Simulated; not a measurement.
Related calculations, starting from PtS2 (1T monolayer).

The cell holds 3 atoms: 1 Pt and 2 S. Its edges and angles: a = 3.538 Å, b = 3.538 Å, c = 28.100 Å, α = 90.0°, β = 90.0°, γ = 120.0°. Vacuum lies along c.

```
Pt S
1.0
     3.53799    0.00000    0.00000
    -1.76900    3.06399    0.00000
     0.00000    0.00000   28.10000
Pt S
1 2
Direct
  0.00000 0.00000 0.50000
  0.33333 0.66667 0.54323
  0.66667 0.33333 0.45677
```

The structure was relaxed with PBEsol. The runs that relaxed it are not among those shown. Spin-orbit coupling is left out unless a run names it.

G0W0 on PBEsol, 6×6×1 mesh, PAW set soft_1 files, bands and screening cutoff raised together. Program: an electronic-structure code.

| run | 1000 / bands | G0W0 gap (eV) |
| --- | --- | --- |
| 1099 bands, 135 eV | 0.9099 | 3.186 |
| 605 bands, 90 eV | 1.653 | 3.152 |
| 112 bands, 27 eV | 8.929 | 3.099 |

**Question.** Fit the values against 1000 / bands by a straight line and predict the withheld run, 289 bands, 54 eV (1000 / bands = 3.46). How good is the prediction?

Least squares: the means are x = 3.83 and y = 3.146 eV; Σ(x − x̄)(y − ȳ) = -0.3671 and Σ(x − x̄)² = 39.26, so the slope is -0.009351.

G0W0: 3.182 −0.00935 x eV, with an r.m.s. residual of 0.011 eV. It predicts 3.149 eV; the run gave 3.112 eV, a miss of −0.037 eV, 43 % of the range of the series. The form is too simple for this series.

With all rows in place the slope between neighbours lies between -0.04581 and -0.002349, so the series is no line and its intercept is not to be trusted; the two rows nearest to it give 3.228 eV.

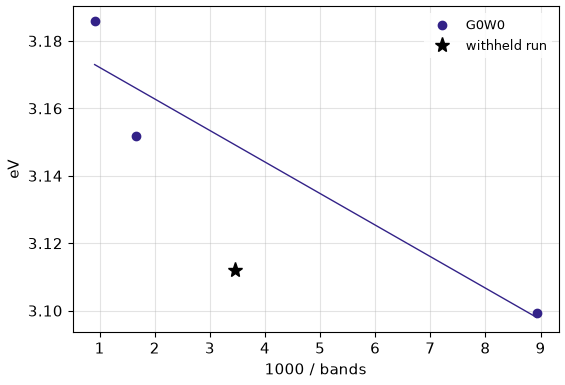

The fit and the withheld run.

Limits: not at the basis limit; coarse mesh for a sheet; no spin polarisation; d states lean on the start; no spin-orbit coupling.

[Paths, hosts, dates, memory and timing lines, banners, echoed tables and standing remarks are left out of the program output.]

Wall times in the study that this comes from, which may hold more runs than are used here (G0W0, PBEsol, PtS2, 3 atoms, k-mesh 6×6×1, cutoff 420 eV, contour deformation), all on 8 threads of Intel Xeon Platinum 8581C at 2.10GHz (Emerald Rapids), shared host:

| empty bands | screening cutoff | wall time |
| --- | --- | --- |
| 590 | 90 eV | 67 s |
| 274 | 54 eV | 16 s |
| 97 | 27 eV | 5.8 s |
| 1084 | 135 eV | 4.1 min |

[Logs are printed without paths, hosts, clocks, repeated set-up lines and the standing remarks that a program may print on its own settings, such as how far it seeks lower states.]

[Runs of the session that timed out or met a known fault of the program may be left out.]

[Cells called generated may have been cut or substituted from an entry of the Crystallography Open Database or the Materials Project.]

[Hosts, paths, dates, database ids (printed as entryN), source tags and the programs' standing remarks are cut or masked in the printed files.]
